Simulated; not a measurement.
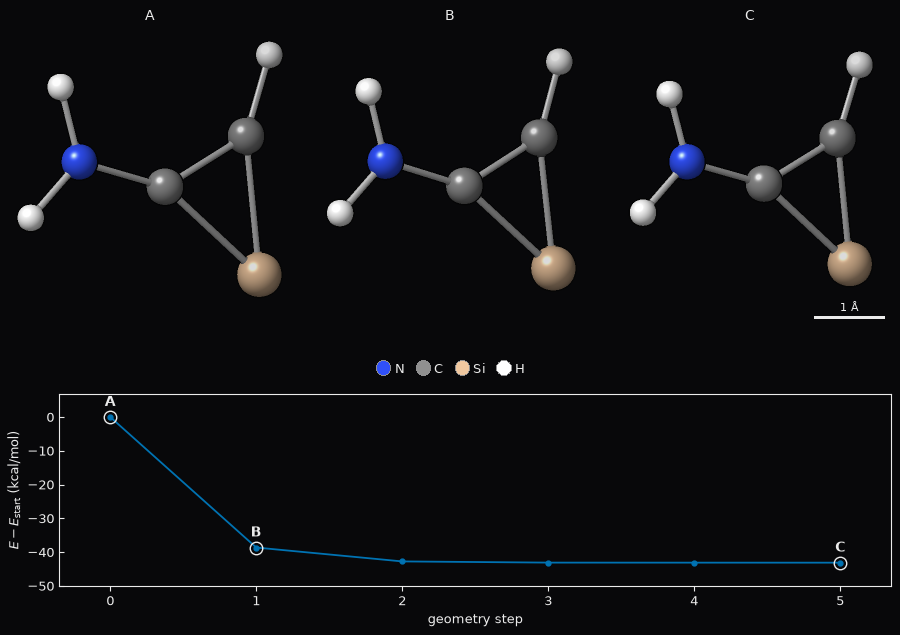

Frames of a relaxation of C2H3NSi, marked on the history of the run. Style: ball-and-stick. Shown at a tilt.



Level of theory: RKS PBE-D4/def2-SVP. (force threshold 0.03 eV/Å; at most 250 steps)

> Describe the path.

The energy falls by 43.1 kcal/mol in 5 geometry steps. Largest force component: 3.5 eV/Å at the start, 0.0063 eV/Å at the end. The largest move after the best rigid fit is that of the Si atom, 0.23 Å. Largest moves by element: Si 0.23 Å, H 0.22 Å, C 0.14 Å, N 0.13 Å. Some distances before and after: C–Si 2.007 → 1.821 Å, C–Si 2.057 → 1.873 Å, C–N 1.492 → 1.339 Å, C–C 1.521 → 1.376 Å. From step 0 to 1: an H atom moves most (0.19 Å), energy −38.6 kcal/mol. From step 1 to 5: the Si atom moves most (0.09 Å), energy −4.48 kcal/mol.

```tsv
step	E − E(0), kcal/mol	largest force component, eV/Å
0	0.00	3.4928
1	-38.63	1.6874
2	-42.74	0.4076
3	-43.09	0.1168
4	-43.10	0.0647
5	-43.11	0.0063
```

The run behind this (7 atoms in its input) needed 7.5 s on 2 threads of Arm Neoverse V2. The command was `dft run in.yaml --threads 2 --pin off --events-out ev --progress --plain --max-ram 4352MiB`. The host was shared, so the time is rough. The program was a development build.
